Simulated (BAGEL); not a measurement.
**CH3NO (SMILES C=NO): HF/3-21G (density fitting with cc-pvqz-jkfit)**

What is the vertical singlet–triplet gap of CH3NO at HF/3-21G (density fitting with cc-pvqz-jkfit)? 

Program for the calculation: BAGEL 1.2.2.

## Step 1: The system as given

CH3NO has 6 atoms, charge 0, and is taken as a singlet. SMILES: `C=NO`. The shape is that of a PBE0-D4/def2-TZVP optimisation. This is one conformer, not always the lowest.

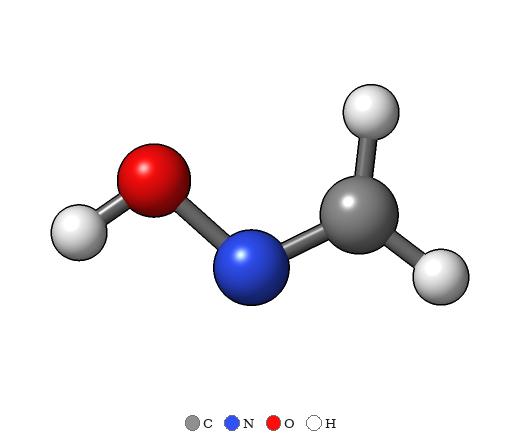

Viewed from a chosen angle; carbon grey, nitrogen blue, oxygen red, hydrogen white.

## Step 2: The energy at HF/3-21G (density fitting with cc-pvqz-jkfit)

hf.json

```json
{ "bagel": [

{
  "title": "molecule",
  "basis": "3-21g",
  "df_basis": "cc-pvqz-jkfit",
  "angstrom": true,
  "geometry": [
    { "atom": "C", "xyz": [      -0.641460,       0.275060,      -0.529500 ] },
    { "atom": "N", "xyz": [      -0.060370,      -0.588400,       0.185960 ] },
    { "atom": "O", "xyz": [       1.092090,      -0.094130,       0.757850 ] },
    { "atom": "H", "xyz": [      -1.557810,      -0.036720,      -1.015390 ] },
    { "atom": "H", "xyz": [      -0.256650,       1.285210,      -0.662960 ] },
    { "atom": "H", "xyz": [       1.424190,      -0.841030,       1.264030 ] }
  ]
},

{ "title": "hf" },

{ "title": "print", "file": "orbitals.molden", "orbitals": true }

]}
```

Run with:

```
$ BAGEL_NUM_THREADS=1 BAGEL hf.json > hf.out
```

The program printed:

```text
* using 1 threads per process

  ===============================================================
  ===============================================================

  *** Geometry ***

  { "atom" : "C", "xyz" : [     -1.212184,      0.519788,     -1.000610 ] },
  { "atom" : "N", "xyz" : [     -0.114083,     -1.111915,      0.351413 ] },
  { "atom" : "O", "xyz" : [      2.063751,     -0.177880,      1.432129 ] },
  { "atom" : "H", "xyz" : [     -2.943834,     -0.069391,     -1.918809 ] },
  { "atom" : "H", "xyz" : [     -0.484998,      2.428695,     -1.252813 ] },
  { "atom" : "H", "xyz" : [      2.691329,     -1.589316,      2.388671 ] },

  Number of auxiliary basis functions:      471

  Since a DF basis is specified, we compute 2- and 3-index integrals:
    o Being stored without compression. Storage requirement is 0.004 GB

  Number of basis functions:       33
  Number of electrons      :       24

    * METHOD: MOLECULE                             0.11

  *** RHF ***

  === Nuclear Repulsion ===
    71.3377561241

      * DIIS with orbital gradients will be used.

  === RHF iteration (3-21g) ===
      0       -167.83222388          0.02505963           0.01
      1       -167.88212608          0.01155387           0.01
      2       -167.89278652          0.00275418           0.01
      3       -167.89378222          0.00065259           0.01
      4       -167.89387282          0.00025423           0.01
      5       -167.89389044          0.00006401           0.01
      6       -167.89389110          0.00002710           0.01
      7       -167.89389119          0.00001092           0.01
      8       -167.89389121          0.00000180           0.01
      9       -167.89389121          0.00000078           0.01
     10       -167.89389121          0.00000029           0.01
     11       -167.89389121          0.00000011           0.01
     12       -167.89389121          0.00000004           0.01
     13       -167.89389121          0.00000001           0.01
     14       -167.89389121          0.00000001           0.01
    * SCF iteration converged.

    * Permanent dipole moment:
           (    0.113633,    -0.015682,     0.081112) a.u.

    * METHOD: HF                                   0.16

    * METHOD: PRINT                                0.01

  ===============================================================
```

It took 0.62 s on 1 thread of Intel Xeon 6975P-C (Granite Rapids), shared host; peak memory 0.081 GiB.

## Step 3: The triplet, same level

hf.json

```json
{ "bagel": [

{
  "title": "molecule",
  "basis": "3-21g",
  "df_basis": "cc-pvqz-jkfit",
  "angstrom": true,
  "geometry": [
    { "atom": "C", "xyz": [   -0.641460,    0.275060,   -0.529500 ] },
    { "atom": "N", "xyz": [   -0.060370,   -0.588400,    0.185960 ] },
    { "atom": "O", "xyz": [    1.092090,   -0.094130,    0.757850 ] },
    { "atom": "H", "xyz": [   -1.557810,   -0.036720,   -1.015390 ] },
    { "atom": "H", "xyz": [   -0.256650,    1.285210,   -0.662960 ] },
    { "atom": "H", "xyz": [    1.424190,   -0.841030,    1.264030 ] }
  ]
},
{ "title": "uhf", "nopen": 2 },
{ "title": "print", "file": "orbitals.molden", "orbitals": true }

]}
```

Run with:

```
$ BAGEL_NUM_THREADS=1 BAGEL hf.json > hf.out
```

The program printed:

```text
* using 1 threads per process

  ===============================================================
  ===============================================================

  *** Geometry ***

  { "atom" : "C", "xyz" : [     -1.212184,      0.519788,     -1.000610 ] },
  { "atom" : "N", "xyz" : [     -0.114083,     -1.111915,      0.351413 ] },
  { "atom" : "O", "xyz" : [      2.063751,     -0.177880,      1.432129 ] },
  { "atom" : "H", "xyz" : [     -2.943834,     -0.069391,     -1.918809 ] },
  { "atom" : "H", "xyz" : [     -0.484998,      2.428695,     -1.252813 ] },
  { "atom" : "H", "xyz" : [      2.691329,     -1.589316,      2.388671 ] },

  Number of auxiliary basis functions:      471

  Since a DF basis is specified, we compute 2- and 3-index integrals:
    o Being stored without compression. Storage requirement is 0.004 GB

  Number of basis functions:       33
  Number of electrons      :       24

    * METHOD: MOLECULE                             0.10

  *** Open-shell HF ***

  === Nuclear Repulsion ===
    71.3377561241

      * DIIS with orbital gradients will be used.

  === UHF iteration (3-21g) ===
      0       -167.70413512          0.03843080           0.02
      1       -167.75435226          0.00961631           0.02
      2       -167.76077209          0.00449922           0.02
      3       -167.76296915          0.00362573           0.02
      4       -167.76447579          0.00251069           0.02
      5       -167.76588042          0.00188839           0.02
      6       -167.76664530          0.00052372           0.02
      7       -167.76667593          0.00014049           0.02
      8       -167.76668596          0.00004356           0.02
      9       -167.76669031          0.00001108           0.02
     10       -167.76669210          0.00000719           0.02
     11       -167.76669377          0.00000463           0.02
     12       -167.76669419          0.00000218           0.02
     13       -167.76669423          0.00000055           0.02
     14       -167.76669424          0.00000033           0.02
     15       -167.76669424          0.00000015           0.02
     16       -167.76669424          0.00000009           0.02
     17       -167.76669424          0.00000008           0.02
     18       -167.76669424          0.00000007           0.02
     19       -167.76669424          0.00000005           0.02
     20       -167.76669424          0.00000002           0.01
     21       -167.76669424          0.00000001           0.02
     22       -167.76669424          0.00000001           0.02
    * SCF iteration converged.

    * S^2 (UHF) is 2.0185

    * Permanent dipole moment:
           (   -0.051307,     0.092806,    -0.069542) a.u.

    * METHOD: UHF                                  0.42

    * METHOD: PRINT                                0.00

  ===============================================================
```

It took 0.84 s on 1 thread of Intel Xeon 6975P-C (Granite Rapids), shared host; peak memory 0.081 GiB.

## Step 4: Summary of results

Level: HF/3-21G (density fitting with cc-pvqz-jkfit).

```
                                        quantity          value
                           singlet: total energy  -167.89389 Eh
                          singlet: dipole moment         0.36 D
                            singlet: HOMO energy      -10.79 eV
                            singlet: LUMO energy        4.72 eV
                          singlet: HOMO–LUMO gap       15.51 eV
                           triplet: total energy  -167.76669 Eh
                          triplet: dipole moment         0.32 D
                                   triplet: ⟨S²⟩          2.018
vertical energy of the triplet above the singlet       3.461 eV
```

At this shape the triplet lies 3.46 eV (80 kcal/mol) above the singlet.
